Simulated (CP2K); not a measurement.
# AlICl2 (SMILES [Cl][Al]([Cl])[I]), run twice

Aim: energy and forces of AlICl2 at MNDO.

Program for the calculation: CP2K 2026.2.

7 further runs of the same task are left out: 2 that didn't finish, 5 set aside as unsound or not needed.

### Step 1. The system as given

AlICl2: 4 atoms, total charge 0, spin state singlet. As SMILES, `[Cl][Al]([Cl])[I]`. Geometry: a GFN2-xTB relaxation, a rough one for these elements and not checked as a minimum.

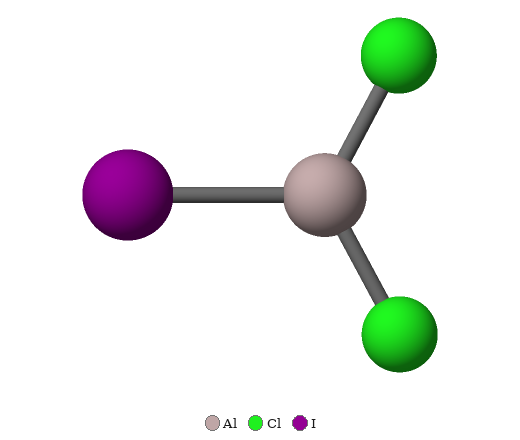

The structure, seen from a chosen angle (aluminium light grey, chlorine green, iodine purple).

### Step 2. The input as first written

calc.inp reads:

```
&GLOBAL
 PROJECT_NAME calc
 RUN_TYPE ENERGY_FORCE
 PRINT_LEVEL MEDIUM
&END

&FORCE_EVAL
 METHOD Quickstep
 &DFT
  CHARGE 0
  MULTIPLICITY 1
  # Quickstep
  &QS
   METHOD MNDO
   EPS_DEFAULT 1.0E-10
   &SE
    &COULOMB
     CUTOFF [angstrom] 50
     RC_RANGE [angstrom] 0
    &END
    &EXCHANGE
     CUTOFF [angstrom] 50
     RC_RANGE [angstrom] 0
    &END
   &END
  &END
  # no periodic images
  &POISSON
   PERIODIC NONE
   POISSON_SOLVER ANALYTIC
  &END
  &SCF
   SCF_GUESS ATOMIC
   EPS_SCF 1.0E-06
   MAX_SCF 33
   &OT ON
    MINIMIZER DIIS
    PRECONDITIONER FULL_ALL
   &END
   &OUTER_SCF
    EPS_SCF 1.0E-06
    MAX_SCF 2
   &END
  &END
  # extra output
  &PRINT
   &MOMENTS
    PERIODIC F
    REFERENCE COM
    MAX_MOMENT 1
   &END
   &MO_CUBES
    NLUMO 5
    NHOMO -1
    WRITE_CUBE F
   &END
   &HIRSHFELD OFF
   &END
  &END
 &END
 # atoms, cell and kinds
 &SUBSYS
  # vacuum box
  &CELL
   ABC [angstrom] 13.3 12.2 10
   PERIODIC NONE
  &END
  &COORD
   Al     0.078920     0.131170     0.001090
   Cl     2.096220     0.040170     0.011840
   Cl    -1.157920    -2.030590     0.005360
   I     -1.207920    -2.030590     0.005360
  &END
  &TOPOLOGY
   &CENTER_COORDINATES
   &END
  &END
 &END
 &PRINT
  &FORCES ON
  &END
 &END
&END
```

Launch:

```bash
$ OMP_NUM_THREADS=1 cp2k.psmp calc.inp > calc.out
```

Output:

```text
CP2K| version string:                                       CP2K version 2026.2
[...]
 GLOBAL| Method name                                                        CP2K
[...]
 GLOBAL| Run type                                                   ENERGY_FORCE
[...]
                             - Atoms:                                          4
[...]
                             - Spherical basis functions:                     16
[...]
 *** WARNING in particle_methods.F:720 :: The distance between the atoms 3 ***
 *** and 4 is only 0.050 angstrom and thus smaller than the threshold of   ***
 *** 0.500 angstrom                                                        ***
[...]
 Number of electrons:                                                         24
[...]
     1 OT DIIS     0.15E+00    0.0     0.40936194        10.5506373099  1.06E+01
[...]
    20 OT DIIS     0.15E+00    0.0     0.00000045         7.8103918052 -5.67E-09
  *** SCF run converged in    20 steps ***
  Core-core repulsion energy [eV]:                           2737.87204559200291
  Core Hamiltonian energy [eV]:                             -1860.52465033039152
  Two-electron integral energy [eV]:                        -1329.63165155964361
  Electronic energy [eV]:                                   -2525.34047611021288
  Total energy [eV]:                                          212.53156948178957
  Atomic reference energy [eV]:                              1098.38561894768691
  Heat of formation [kcal/mol]:                             30230.47092259107376
[...]
 SE_DIPOLE| Moment [Debye]          1.08460720      -0.60840196      -0.04572817
 SE_DIPOLE| Derivative [a.u.]       0.00000000       0.00000000       0.00000000
 *** WARNING in qs_scf_post_se.F:140 :: Printing of MO cube files not ***
 *** implemented for Semi-Empirical method.                           ***
 ENERGY| Total FORCE_EVAL ( QS ) energy [hartree]              7.810391805094696
 FORCES| Atomic forces [hartree/bohr]
 FORCES|   Atom     x               y               z               |f|
 FORCES|      1  3.06097507E-02  5.69067595E-02 -2.93932514E-04   6.46175093E-02
 FORCES|      2  1.27650823E-02  4.95724463E-03  2.05263001E-04   1.36953909E-02
 FORCES|      3  6.17340783E+01  5.99227790E-02 -6.96993252E-03   6.17341077E+01
 FORCES|      4 -6.17774531E+01 -1.21786783E-01  7.05860203E-03   6.17775735E+01
 FORCES| Sum     0.00000000E+00  0.00000000E+00 -2.60208521E-18
 FORCES| Total atomic force                                       2.60208521E-18
[...]
```

It took 1.5 s on 1 thread of Intel Xeon at 2.60GHz (Ice Lake), shared host; peak memory 0.19 GiB.

### Step 3. What went wrong

The run finished; that doesn't make the result usable.

The fault: two atoms lie on top of or far too near each other. As the program read them, the closest atoms are 0.05 Å apart, against 2.02 Å in the sound input.

### Step 4. The mended input

molecule.inp reads:

```
&GLOBAL
  PROJECT molecule
  RUN_TYPE ENERGY_FORCE
  PRINT_LEVEL MEDIUM
&END GLOBAL

&FORCE_EVAL
  METHOD QS
  &DFT
    CHARGE 0
    MULTIPLICITY 1
    &QS
      METHOD MNDO
      EPS_DEFAULT 1.0E-10
      &SE
        &COULOMB
          CUTOFF [angstrom] 50
          RC_RANGE [angstrom] 0
        &END COULOMB
        &EXCHANGE
          CUTOFF [angstrom] 50
          RC_RANGE [angstrom] 0
        &END EXCHANGE
      &END SE
    &END QS
    &POISSON
      PERIODIC NONE
      POISSON_SOLVER ANALYTIC
    &END POISSON
    &SCF
      SCF_GUESS ATOMIC
      EPS_SCF 1.0E-06
      MAX_SCF 50
      &OT ON
        MINIMIZER DIIS
        PRECONDITIONER FULL_ALL
      &END OT
      &OUTER_SCF
        EPS_SCF 1.0E-06
        MAX_SCF 5
      &END OUTER_SCF
    &END SCF
    &PRINT
      &MOMENTS
        PERIODIC F
        REFERENCE COM
        MAX_MOMENT 1
      &END MOMENTS
      &MO_CUBES
        NLUMO 5
        NHOMO -1
        WRITE_CUBE F
      &END MO_CUBES
      &HIRSHFELD OFF
      &END HIRSHFELD
    &END PRINT
  &END DFT
  &SUBSYS
    &CELL
      ABC [angstrom] 13.3 13.9 10
      PERIODIC NONE
    &END CELL
    &COORD
      Al     0.078920     0.131170     0.001090
      Cl     2.096220     0.040170     0.011840
      Cl    -0.967220     1.859250    -0.018290
      I     -1.207920    -2.030590     0.005360
    &END COORD
    &TOPOLOGY
      &CENTER_COORDINATES
      &END CENTER_COORDINATES
    &END TOPOLOGY
  &END SUBSYS
  &PRINT
    &FORCES ON
    &END FORCES
  &END PRINT
&END FORCE_EVAL
```

Launch:

```bash
$ OMP_NUM_THREADS=1 cp2k.psmp -i molecule.inp > molecule.out 2>&1
```

Output:

```text
CP2K| version string:                                       CP2K version 2026.2
[...]
 GLOBAL| Method name                                                        CP2K
[...]
 GLOBAL| Run type                                                   ENERGY_FORCE
[...]
                             - Atoms:                                          4
[...]
                             - Spherical basis functions:                     16
[...]
 Number of electrons:                                                         24
[...]
     1 OT DIIS     0.15E+00    0.0     0.29429520       -38.5727458728 -3.86E+01
[...]
    49 OT DIIS     0.15E+00    0.0     0.00000094       -40.4989338810 -5.24E-11
  *** SCF run converged in    49 steps ***
  Core-core repulsion energy [eV]:                            904.86251670684601
  Core Hamiltonian energy [eV]:                             -1872.61457221983073
  Two-electron integral energy [eV]:                         -268.55996021087992
  Electronic energy [eV]:                                   -2006.89455232527075
  Total energy [eV]:                                        -1102.03203561842474
  Atomic reference energy [eV]:                              1098.38561894768691
  Heat of formation [kcal/mol]:                               -84.08837271288981
[...]
 SE_DIPOLE| Moment [Debye]         -0.33307118      -0.54453684      -0.00898851
 SE_DIPOLE| Derivative [a.u.]       0.00000000       0.00000000       0.00000000
 *** WARNING in qs_scf_post_se.F:140 :: Printing of MO cube files not ***
 *** implemented for Semi-Empirical method.                           ***
 ENERGY| Total FORCE_EVAL ( QS ) energy [hartree]            -40.498933881077228
 FORCES| Atomic forces [hartree/bohr]
 FORCES|   Atom     x               y               z               |f|
 FORCES|      1 -2.40490555E-02 -3.98914712E-02  2.91077813E-05   4.65799033E-02
 FORCES|      2  1.49935385E-02  1.39295329E-03  9.86032426E-05   1.50584275E-02
 FORCES|      3 -5.78659504E-03  1.36218658E-02 -1.05008646E-04   1.48003694E-02
 FORCES|      4  1.48421120E-02  2.48766522E-02 -2.27023780E-05   2.89678551E-02
 FORCES| Sum    -1.66533454E-16  5.55111512E-17  3.03576608E-18
 FORCES| Total atomic force                                       1.75567921E-16
[...]
```

Run time: 1.2 s. Hardware: 1 thread of Intel Xeon at 2.60GHz (Ice Lake), shared host; peak memory 0.19 GiB.

### Step 5. Summary of results

Level: MNDO.

```
                                 quantity           value
                             total energy    -40.49893 Eh
                            dipole moment          0.64 D
heat of formation at this unrelaxed shape  -84.1 kcal/mol
                 largest force on an atom      2.395 eV/Å
```

**Reading.** The first attempt's energy was +1314.564 eV off this one. The largest force is 2.40 eV/Å: the shape isn't a stationary point for this species at this level.
